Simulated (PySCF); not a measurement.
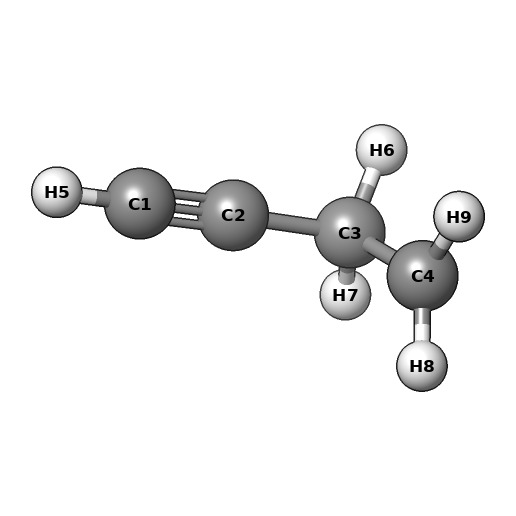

Charge 0, doublet. The geometry was computed by an optimisation with GFN2-xTB. No frequency run is at hand to confirm it as a minimum. Level of theory: UKS B3LYP, pcH-1 on C H, non-relativistic (PySCF 2.14.0). Fermi-contact and spin-dipolar terms alone, no spin-orbit part.

**Which nucleus has the largest dipolar (anisotropic) hyperfine coupling?**

13C at C4: principal values −82.9, −82.1, 165.1 MHz.

List the isotropic and dipolar parts for the nuclei with the largest dipolar parts, one of each equivalent set.

| atom | isotope | a_iso (MHz) | dipolar part (MHz) |
| --- | --- | --- | --- |
| C4 | 13C | 102.4 | −82.9, −82.1, 165.1 |
| H8 | 1H | −61.5 | −39.6, −0.9, 40.5 |
| H6 | 1H | 31.9 | −5.2, −4.7, 9.8 |
| C2 | 13C | 108.5 | −6.3, −3.3, 9.6 |
| C1 | 13C | 8.4 | −5.2, −2.8, 8.1 |
| H5 | 1H | −2.5 | −2.9, −0.8, 3.7 |
| C3 | 13C | −26.0 | −2.6, 0.5, 2.1 |

The PySCF run behind this (9 atoms in its input) needed 17 s on one thread (processor not recorded).
